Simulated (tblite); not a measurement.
```xyz
18
charge 0, multiplicity 1
C    -3.3423    0.8420   -0.2155
N    -2.3428    0.5824    0.4899
C    -1.1693   -0.0022    0.0938
C    -1.0774   -1.3730   -0.1730
C     0.1613   -1.9296   -0.4402
C     1.2734   -1.1085   -0.4438
N     1.1839    0.1878   -0.1879
Al    2.9182    1.1155   -0.5240
C     0.0183    0.7381    0.0820
H    -4.2047    1.2781    0.2683
H    -3.4015    0.6742   -1.2931
H    -1.9714   -1.9784   -0.1601
H     0.2557   -2.9827   -0.6517
H     2.2764   -1.4581   -0.6515
H     2.5424    2.5636   -0.0411
H     3.8633    0.2271    0.3713
H     2.9796    0.8287   -2.0767
H     0.0282    1.8011    0.2768
```

Work out the structure from the coordinates.

The molecule is C6H9AlN2. Its SMILES string is `C=Nc1ccc[n+]([AlH3-])c1`. Among its groups: imine. This geometry has C1 symmetry. Coordination: 6 C trigonal planar; 1 N bent; 1 N trigonal planar; 1 Al tetrahedral.

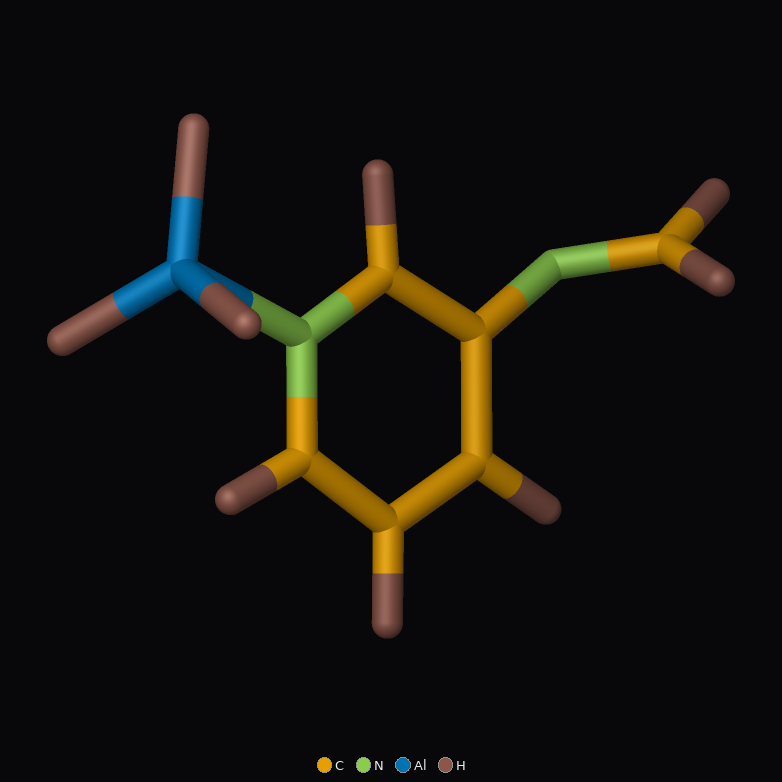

Simulated data, not a measurement (program: tblite).

The GFN2-xTB harmonic vibrations run behind this (18 atoms in its input) needed 1.2 s of wall time on one thread of Arm Neoverse N1, with a peak memory of 0.18 GiB. The host was shared, so the time is rough.
